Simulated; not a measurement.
Geometry relaxation, with input and output: AlNH5Cl2OF

- system: AlNH5Cl2OF
- method: RKS PBE0/6-31G*

The input holds or restrains some coordinates. It belongs to a series of runs on one base structure; here: pulled along the bonds that form and break, towards end A. Figures and captions count atoms from 1; the log counts them from 0 in places.

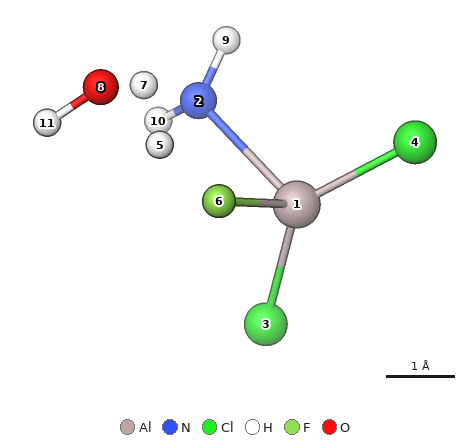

The starting structure (ball-and-stick view, seen at a tilt; atoms are numbered from 1 in the order of the input). Sticks mark near contacts.

## The input
```yaml
crystal:
  periodic: [false, false, false]
  atoms:
    - { symbol: Al, position_ang: [-0.9646, -0.2195, -1.3442] }
    - { symbol: "N", position_ang: [0.3346, -1.1181, 0.2416] }
    - { symbol: Cl, position_ang: [0.1396, -0.097, -3.0345] }
    - { symbol: Cl, position_ang: [-2.8864, -0.7142, -0.9771] }
    - { symbol: H, position_ang: [-0.0273, 1.5011, 0.6898] }
    - { symbol: F, position_ang: [-0.6474, 1.6092, -0.3371] }
    - { symbol: H, position_ang: [0.5972, -0.0871, 1.0572] }
    - { symbol: O, position_ang: [0.7346, 1.0589, 1.6051] }
    - { symbol: H, position_ang: [-0.1135, -1.8256, 0.8082] }
    - { symbol: H, position_ang: [1.2262, -1.4801, -0.069] }
    - { symbol: H, position_ang: [1.607, 1.3722, 1.3599] }
basis:
  gaussian: { orbitals: "6-31G*" }
hamiltonian:
  xc: pbe0
relax:
  f_tol: 0.15
  max_steps: 25
  restrain:
    - { distance: [0, 5], at: 3.08, k: 30.0 }
    - { distance: [4, 7], at: 2.27, k: 30.0 }
    - { distance: [6, 1], at: 2.32, k: 30.0 }
    - { distance: [0, 1], at: 1.92, k: 30.0 }
    - { distance: [4, 5], at: 0.88, k: 30.0 }
    - { distance: [6, 7], at: 0.97, k: 30.0 }
```

Machine: 2 threads of Arm Neoverse N1, 98 GiB of memory available, shared host.

Launch command:
```bash
dft run input.yaml --threads 2 --pin off --max-ram 3072MiB --backend cpu --events-out ev --progress --plain --runs-dir out
```

## Log
```
The last accepted step is kept in [file] (removed where the run ends without a failure and the disk answers)
Engine: dft, aarch64-unknown-linux-gnu
Functional definition: PBE0
  parameter a = 0.25
  parameter kappa = 0.804
  parameter beta = 0.06672455060314922
  exchange = (1 - a)*pbe_x(kappa = kappa, mu = beta*pi^2/3) + a*exact_x
  correlation = pbe_c(beta = beta)
1148 factors; integrals over basis functions are off by at most 6.4e-4 eV
mean field evaluation 1: about -37956.4155 eV, gradient 6.3e1 eV
mean field evaluation 2: about -37950.4135 eV, gradient 8.3e1 eV
mean field evaluation 4: about -37963.5790 eV, gradient 2.1e0 eV
mean field evaluation 8: about -37963.6048 eV, gradient 2.2e-2 eV
mean field -37963.60480343 eV, -1395.1367438706 hartree, gradient 4.5e-5 eV, S^2 0.000000; 0 other end points of the search recorded, 0 dependent functions left out
the calculation of the forces begins
reference -37963.60483587 eV, -1395.1367450626 hartree; 38, 38 occupied and 74, 74 virtual orbitals, 1148 factors
relax step   1: F+E_penalty+E_count = -37963.60480343 eV  Δ(F+E_penalty+E_count) = +0.000e0 eV  max|allowed force component| = 4.200e0 eV/Å  E_restraint = 47.96348567 eV  max|allowed force component, restraints' pulls added| = 3.036e1 eV/Å  Δτ_max = 0.0000 Å  (26 SCF iters, accepted)
  distance Al 0 - F 5 = 2.1116 Å
  distance H 4 - O 7 = 1.2704 Å
  distance H 6 - N 1 = 1.3406 Å
  distance Al 0 - N 1 = 2.2383 Å
  distance H 4 - F 5 = 1.2045 Å
  distance H 6 - O 7 = 1.2776 Å
these checks for a lower state are left out or cut short: starts, cluster_reference, orbital_swaps, neighbouring_geometries, increment
1148 factors; integrals over basis functions are off by at most 4.3e-4 eV
mean field evaluation 16: about -37961.1910 eV, gradient 2.1e1 eV
mean field -37963.13756964 eV, -1395.1195733452 hartree, gradient 7.9e-6 eV, S^2 0.000000; 0 other end points of the search recorded, 0 dependent functions left out
[... from here on the field's lines of each further geometry are left out, up to the last ...]
relax step   2: F+E_penalty+E_count = -37963.13756964 eV  Δ(F+E_penalty+E_count) = +4.672e-1 eV  max|allowed force component| = 3.445e0 eV/Å  E_restraint = 19.22165951 eV  max|allowed force component, restraints' pulls added| = 1.882e1 eV/Å  Δτ_max = 0.1950 Å  (34 SCF iters, accepted)
relax step   3: F+E_penalty+E_count = -37962.66326913 eV  Δ(F+E_penalty+E_count) = +4.743e-1 eV  max|allowed force component| = 6.131e0 eV/Å  E_restraint = 3.97077653 eV  max|allowed force component, restraints' pulls added| = 9.688e0 eV/Å  Δτ_max = 0.1946 Å  (33 SCF iters, accepted)
relax step   4: F+E_penalty+E_count = -37962.73799491 eV  Δ(F+E_penalty+E_count) = -7.473e-2 eV  max|allowed force component| = 2.718e0 eV/Å  E_restraint = 0.15882194 eV  max|allowed force component, restraints' pulls added| = 2.320e0 eV/Å  Δτ_max = 0.1943 Å  (30 SCF iters, accepted)
relax step   5: F+E_penalty+E_count = -37962.90162458 eV  Δ(F+E_penalty+E_count) = -1.636e-1 eV  max|allowed force component| = 1.397e0 eV/Å  E_restraint = 0.12581955 eV  max|allowed force component, restraints' pulls added| = 2.123e0 eV/Å  Δτ_max = 0.1992 Å  (29 SCF iters, accepted)
relax step   6: F+E_penalty+E_count = -37962.91283586 eV  Δ(F+E_penalty+E_count) = -1.121e-2 eV  max|allowed force component| = 1.121e0 eV/Å  E_restraint = 0.07360994 eV  max|allowed force component, restraints' pulls added| = 5.944e-1 eV/Å  Δτ_max = 0.1976 Å  (29 SCF iters, accepted)
relax step   7: F+E_penalty+E_count = -37962.86247345 eV  Δ(F+E_penalty+E_count) = +5.036e-2 eV  max|allowed force component| = 1.822e0 eV/Å  E_restraint = 0.22796782 eV  max|allowed force component, restraints' pulls added| = 4.771e0 eV/Å  Δτ_max = 0.1947 Å  (34 SCF iters, rejected (line search))
relax step   8: F+E_penalty+E_count = -37962.96751188 eV  Δ(F+E_penalty+E_count) = -5.468e-2 eV  max|allowed force component| = 1.296e0 eV/Å  E_restraint = 0.06874702 eV  max|allowed force component, restraints' pulls added| = 1.876e-1 eV/Å  Δτ_max = 0.0974 Å  (28 SCF iters, accepted)
the calculation of the forces begins
reference -37962.97763043 eV, -1395.1136956877 hartree; 38, 38 occupied and 74, 74 virtual orbitals, 1148 factors
relax step   9: F+E_penalty+E_count = -37962.97759842 eV  Δ(F+E_penalty+E_count) = -1.009e-2 eV  max|allowed force component| = 1.263e0 eV/Å  E_restraint = 0.06802757 eV  max|allowed force component, restraints' pulls added| = 8.417e-2 eV/Å  Δτ_max = 0.0999 Å  (29 SCF iters, accepted)
```

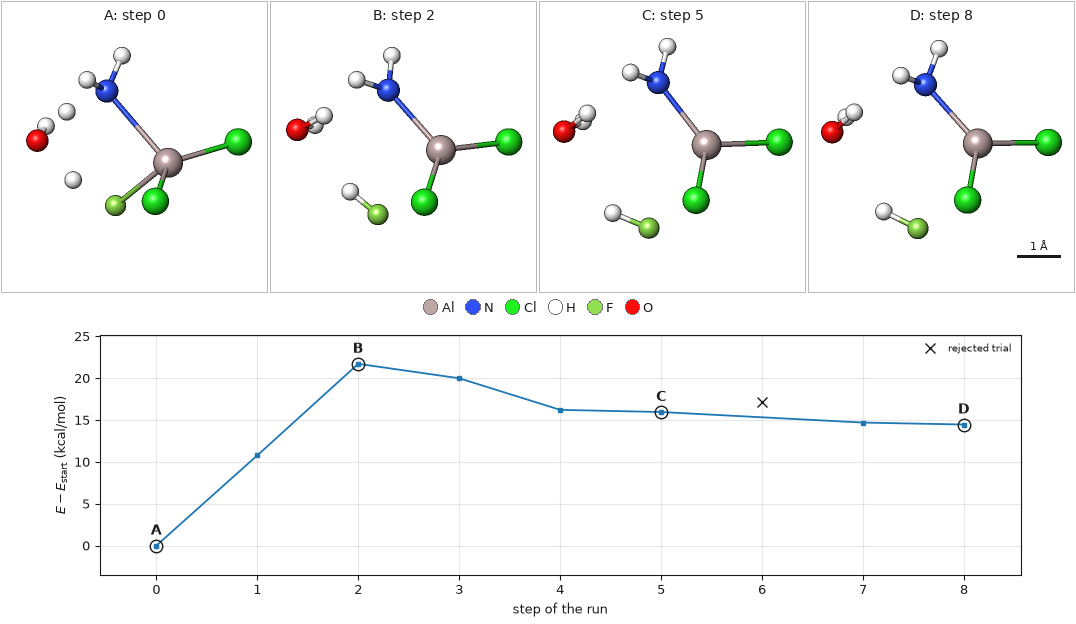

Frames of the restrained relaxation (ball-and-stick view, seen at a tilt) above the curves, on which the letters mark them (the first geometry is step 0 here and step 1 in the log).

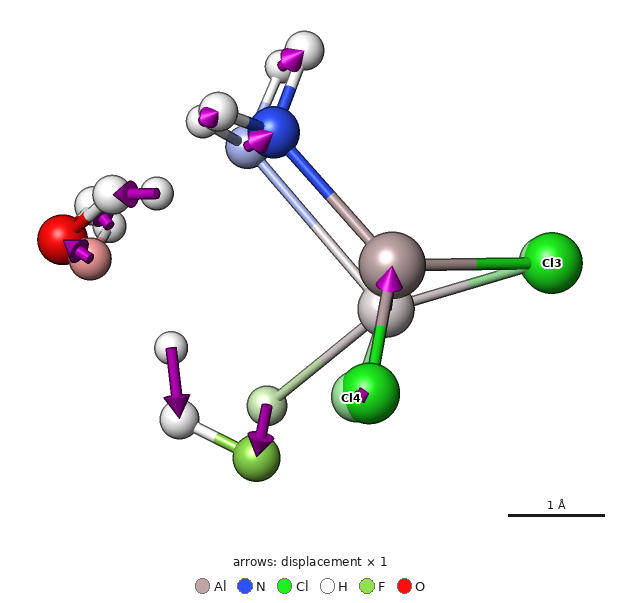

Start (faint) and end (solid) with the displacements as pink arrows, at true length (ball-and-stick view, seen at a tilt). The two geometries are laid on each other by the best rigid fit. H5 moves most after the best rigid fit: 0.76 Å. By element the largest moves are H 0.76 Å, F 0.59 Å, Al 0.52 Å, N 0.41 Å, O 0.41 Å, Cl 0.14 Å. Among the contacts that change: Al1–F6 2.112 → 3.068 Å, Al1–N2 2.238 → 1.869 Å, H7–O8 1.278 → 0.972 Å, H5–F6 1.204 → 0.919 Å. New bonds form: H5–F6 (1.20 → 0.92 Å), H7–O8 (1.28 → 0.97 Å). Among the angles that change: N2–Al1–Cl3 107.4° → 117.5°, Cl3–Al1–Cl4 133.4° → 123.8°, N2–Al1–Cl4 109.0° → 118.3°. After 8 geometry steps the energy has risen by 14.5 kcal/mol. Largest force component: 4.2 eV/Å at the start, 1.3 eV/Å at the end. The line search rejected the trial step at point 6 (counted from 0) and went back. (Atoms are counted from 1 in the order of the input.)

```
  distance Al 0 - F 5 = 3.0679 Å
  distance H 4 - O 7 = 2.2560 Å
  distance H 6 - N 1 = 2.3121 Å
  distance Al 0 - N 1 = 1.8692 Å
  distance H 4 - F 5 = 0.9193 Å
  distance H 6 - O 7 = 0.9721 Å
1148 factors; integrals over basis functions are off by at most 3.8e-4 eV
mean field -37962.97759842 eV, -1395.1136945114 hartree, gradient 1.8e-5 eV, S^2 0.000000; 1 other end points of the search recorded, 0 dependent functions left out
the calculation of the forces begins
reference -37962.97763042 eV, -1395.1136956877 hartree; 38, 38 occupied and 74, 74 virtual orbitals, 1148 factors
Total energy: -37962.97763042 eV, -1395.1136956877 hartree
Atom 0 at    -0.831454    -0.721781    -1.342351 Å, force     0.882635    -0.227824     1.252466 eV/Å
Atom 1 at     0.239887    -1.444760     0.008033 Å, force    -0.838393     0.804869    -0.981767 eV/Å
Atom 2 at     0.114768    -0.116231    -3.103923 Å, force    -0.040040    -0.011902     0.018671 eV/Å
Atom 3 at    -2.904036    -0.782376    -1.100375 Å, force     0.030933    -0.001418    -0.038877 eV/Å
Atom 4 at    -0.449141     2.106862     0.518623 Å, force     0.794728    -0.258843     1.263152 eV/Å
Atom 5 at    -0.857591     2.164613    -0.302976 Å, force    -0.484427    -0.307262    -1.093220 eV/Å
Atom 6 at     0.847693     0.225114     1.487174 Å, force    -0.058159    -0.197332    -0.166200 eV/Å
Atom 7 at     1.022042     1.090566     1.894193 Å, force    -0.284349     0.253461    -0.297013 eV/Å
Atom 8 at    -0.206869    -2.064425     0.675199 Å, force     0.053104    -0.009296    -0.017712 eV/Å
Atom 9 at     1.147066    -1.808821    -0.262416 Å, force    -0.038183    -0.023731     0.041134 eV/Å
Atom 10 at     1.877635     1.351040     1.528720 Å, force    -0.017848    -0.020723     0.019365 eV/Å
Dipole moment:     0.604303    -0.475237     0.287566 e Å
```

## Trajectory as extended XYZ (Å, eV, eV/Å), 9 frames, from step=1 to step=9
```
11
Properties=species:S:1:pos:R:3:forces:R:3 step=1 energy=-37963.60480
Al   -0.9646   -0.2195   -1.3442    2.7209   1.4161   4.1999
N     0.3346   -1.1181    0.2416   -1.1304   2.2289  -0.5362
Cl    0.1396   -0.0970   -3.0345    0.5136   0.0167  -1.2414
Cl   -2.8864   -0.7142   -0.9771   -1.3300  -0.3888   0.0036
H    -0.0273    1.5011    0.6898    1.0349  -0.6539   0.9542
F    -0.6474    1.6092   -0.3371   -0.3268  -1.7331  -0.8278
H     0.5972   -0.0871    1.0572   -0.0308  -0.5138  -0.6181
O     0.7346    1.0589    1.6051   -1.8686  -0.0292  -1.5739
H    -0.1135   -1.8256    0.8082   -0.1687  -0.3017   0.0061
H     1.2262   -1.4801   -0.0690    0.1281  -0.2123  -0.2601
H     1.6070    1.3722    1.3599    0.4577   0.1711  -0.1064
11
Properties=species:S:1:pos:R:3:forces:R:3 step=2 energy=-37963.13757
Al   -0.9344   -0.4115   -1.3602    2.5078  -0.1846   3.4451
N     0.2599   -1.2061    0.0958   -0.8773   1.2586  -0.6650
Cl    0.1481   -0.1005   -3.0555    0.2910   0.2104  -0.9532
Cl   -2.9069   -0.7242   -0.9781   -0.9732  -0.0872  -0.0495
H    -0.1262    1.5674    0.5890   -0.1805   0.1688  -0.1499
F    -0.6342    1.7837   -0.2670    0.2500  -1.2519   0.1690
H     0.6353    0.0568    1.1659    0.6192   1.4383   0.7982
O     0.8215    0.9948    1.7233   -1.4928  -1.5019  -1.6726
H    -0.1184   -1.8401    0.8024   -0.1684   0.0748  -0.4404
H     1.2260   -1.4927   -0.0798   -0.4420  -0.0008  -0.3885
H     1.6293    1.3722    1.3640    0.4663  -0.1245  -0.0931
11
Properties=species:S:1:pos:R:3:forces:R:3 step=3 energy=-37962.66327
Al   -0.9116   -0.5947   -1.3852    1.8068  -0.5751   2.3403
N     0.2017   -1.3097   -0.0301   -0.0991   0.2247   0.0065
Cl    0.1503   -0.0928   -3.0680    0.0992   0.2067  -0.6564
Cl   -2.9193   -0.7205   -0.9796   -0.5972   0.0104  -0.1112
H    -0.2334    1.6584    0.4740    3.2797  -2.0776   6.1311
F    -0.6365    1.9316   -0.2249   -3.3161   1.6457  -6.0246
H     0.7026    0.1785    1.3021   -0.4471  -2.2248  -1.4318
O     0.9144    0.9112    1.8416    0.6741   2.5754   0.6115
H    -0.1225   -1.8378    0.7959   -0.1931   0.4068  -0.8070
H     1.2185   -1.4913   -0.0871   -0.9104   0.2028  -0.5001
H     1.6359    1.3669    1.3612   -0.2969  -0.3948   0.4416
11
Properties=species:S:1:pos:R:3:forces:R:3 step=4 energy=-37962.73800
Al   -0.8954   -0.7353   -1.4135    1.1331  -0.1929   1.4277
N     0.1883   -1.4220   -0.0857   -0.1968   0.4375   0.0615
Cl    0.1281   -0.0865   -3.1096   -0.1535  -0.0411  -0.1185
Cl   -2.9388   -0.7238   -1.0119   -0.0219  -0.0360  -0.1737
H    -0.3380    1.7919    0.4575    1.1686  -0.8634   2.7180
F    -0.6951    2.0995   -0.3033   -1.0449   0.4906  -2.4469
H     0.7730    0.1733    1.4401   -0.5237  -1.6837  -1.0812
O     1.0353    0.9027    1.9694    0.6593   2.0952   0.0371
H    -0.1356   -1.8559    0.7850   -0.1428   0.1542  -0.6238
H     1.2074   -1.5214   -0.1178   -0.5540   0.0177  -0.3933
H     1.6707    1.3773    1.3898   -0.3234  -0.3780   0.5931
11
Properties=species:S:1:pos:R:3:forces:R:3 step=5 energy=-37962.90162
Al   -0.8809   -0.7449   -1.4084    1.1097  -0.1527   1.3965
N     0.2017   -1.4140   -0.0564   -0.2262   0.2692  -0.2753
Cl    0.0832   -0.1121   -3.1492   -0.1091  -0.0710  -0.0199
Cl   -2.9393   -0.7454   -1.0705    0.0251  -0.0295  -0.0992
H    -0.4696    1.9135    0.5445    0.2461   0.0203  -0.0027
F    -0.6729    2.1334   -0.3509    0.0115  -0.4851   0.2296
H     0.8311    0.1726    1.5017   -0.1717  -0.2578  -0.1207
O     1.0228    1.0004    1.9714    0.5937   0.6240  -1.0455
H    -0.1510   -1.9402    0.7497   -0.0365   0.2531  -0.5506
H     1.2005   -1.6246   -0.1683   -0.6506   0.1282  -0.2154
H     1.7742    1.3610    1.4363   -0.7920  -0.2987   0.7031
11
Properties=species:S:1:pos:R:3:forces:R:3 step=6 energy=-37962.91284
Al   -0.8102   -0.6467   -1.3011    0.9277  -0.8290   1.1208
N     0.2410   -1.5158   -0.0262   -0.3673   0.5349  -0.4196
Cl    0.1173   -0.1199   -3.0991   -0.0511   0.0787   0.0931
Cl   -2.8834   -0.7473   -1.0462    0.0963   0.1138  -0.0056
H    -0.5104    2.1055    0.5669    0.5176  -0.2421   1.0395
F    -0.7328    2.2656   -0.3159   -0.2239  -0.3356  -0.8446
H     0.7827    0.1917    1.4392   -0.0998  -0.4148  -0.1548
O     0.9809    1.0301    1.8830    0.1173   0.5577  -0.5752
H    -0.1523   -2.1091    0.7125    0.0289   0.3994  -0.4855
H     1.2088   -1.8081   -0.2023   -0.5944   0.2551  -0.0941
H     1.7584    1.3538    1.3890   -0.3513  -0.1181   0.3260
11
Properties=species:S:1:pos:R:3:forces:R:3 step=7 energy=-37962.86247 accepted=F
Al   -0.8324   -0.7415   -1.3689    0.8898  -0.2314   1.3737
N     0.2339   -1.4752   -0.0370   -0.3327   0.2776  -0.4863
Cl    0.1031   -0.1396   -3.1366   -0.0451  -0.0126   0.0061
Cl   -2.9003   -0.7629   -1.0783    0.0378  -0.0150  -0.0736
H    -0.4401    2.2869    0.5761   -0.6485  -0.7941  -1.7699
F    -0.8509    2.1442   -0.3080    0.8872   0.1353   1.8221
H     0.8570    0.1597    1.4877   -0.3822   0.0459  -0.1114
O     0.9507    1.0558    1.8640    1.2545   0.3346  -0.8347
H    -0.1577   -2.0513    0.7115   -0.0196   0.2627  -0.3883
H     1.1900   -1.7873   -0.2226   -0.4374   0.1670  -0.1068
H     1.8467    1.3110    1.5120   -1.2038  -0.1700   0.5690
11
Properties=species:S:1:pos:R:3:forces:R:3 step=8 energy=-37962.96751
Al   -0.8254   -0.7107   -1.3380    0.9522  -0.4121   1.2964
N     0.2401   -1.4764   -0.0068   -0.8664   0.9875  -0.9580
Cl    0.1035   -0.1111   -3.1077   -0.0077   0.0068   0.0045
Cl   -2.8966   -0.7536   -1.0930    0.0116   0.0129  -0.0106
H    -0.4824    2.1016    0.5632    0.6509  -0.2671   1.2298
F    -0.7771    2.1795   -0.3053   -0.3575  -0.2910  -1.0682
H     0.8145    0.2142    1.4621   -0.0614  -0.2376  -0.1427
O     1.0104    1.0610    1.8969   -0.2539   0.2814  -0.3415
H    -0.1751   -2.0654    0.7024   -0.0922  -0.0464   0.0108
H     1.1729   -1.7990   -0.2251    0.0561  -0.0233  -0.0877
H     1.8152    1.3597    1.4512   -0.0318  -0.0112   0.0671
11
Properties=species:S:1:pos:R:3:forces:R:3 step=9 energy=-37962.97760
Al   -0.8315   -0.7218   -1.3424    0.8826  -0.2278   1.2525
N     0.2399   -1.4448    0.0080   -0.8384   0.8049  -0.9818
Cl    0.1148   -0.1162   -3.1039   -0.0400  -0.0119   0.0187
Cl   -2.9040   -0.7824   -1.1004    0.0309  -0.0014  -0.0389
H    -0.4491    2.1069    0.5186    0.7947  -0.2588   1.2632
F    -0.8576    2.1646   -0.3030   -0.4844  -0.3073  -1.0932
H     0.8477    0.2251    1.4872   -0.0582  -0.1973  -0.1662
O     1.0220    1.0906    1.8942   -0.2843   0.2535  -0.2970
H    -0.2069   -2.0644    0.6752    0.0531  -0.0093  -0.0177
H     1.1471   -1.8088   -0.2624   -0.0382  -0.0237   0.0411
H     1.8776    1.3510    1.5287   -0.0178  -0.0207   0.0194
```

## Results in brief

| quantity | value |
| --- | --- |
| outcome | converged under the restraints of the input |
| total energy | −37962.9776 eV |
| mean-field energy | −37962.9776 eV |
| largest force (length of the vector) at the end, held atoms and coordinates included | 1.549 eV/Å |
| wall time | 74 s (CPU time 2.4 min) |
| peak memory | 0.29 GiB |
